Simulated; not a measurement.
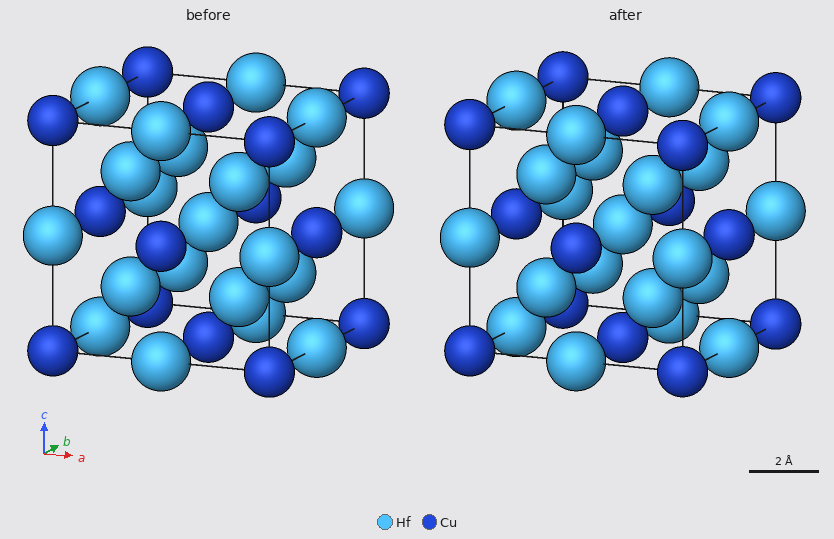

The structure of solid Hf$_{3}$Cu (built on the BiF3 (D0_3)_225 type) (coarse preliminary run) before (left) and after (right) a relaxation, at one scale.

Style: spheres-only. Shown: the conventional cell (4 times the calculation's cell), slightly off an axis. Lengths and directions refer to the drawn axes.

Case: BiF3 (D0_3) type (Fm-3m, No. 225).

Computed with DFT PBE, scalar-relativistic, plane waves, PAW. Set-up: plane-wave cutoff 420 eV; k-point mesh 4 × 4 × 4; occupations gaussian; smearing width 0.1 eV; no spin polarisation; cell and atoms relaxed; force threshold 0.04 eV/Å; at most 70 steps.

What changed between the two?

Answer. After 2 accepted moves (4 points after the start) the energy has fallen by 69.0 meV per cell of the calculation. All forces vanish by symmetry, so only the cell relaxes. The pressure goes from −5.09 to 0.05 GPa. The line search rejected the trial step at point 1 of the run. The SCF was repeated once at an unchanged geometry on a basis and grid sized afresh for the cell, which shifted the energy by 1.1 meV per cell of the calculation at most. No atom moves by more than 0.005 Å relative to the cell. The volume changes by −5.1 %, with a = b = c 6.887 → 6.767 Å (−1.7 %). Among the contacts that change: Hf–Hf 3.443 → 3.383 Å, Cu–Hf 2.982 → 2.930 Å, Hf–Hf 2.982 → 2.930 Å. The space group stays Fm-3m (No. 225).

Timing: the PBE cell relaxation behind this (4 atoms in its input) needed 16 s of wall time on one thread of Arm Neoverse V2, with a peak memory of 0.37 GiB. Launch command: `dft run input.yaml --threads 1 --pin off --max-ram 2560MiB --backend cpu --events-out ev --progress --plain --runs-dir out`. The host was shared, so the time is rough. The program was a development build.
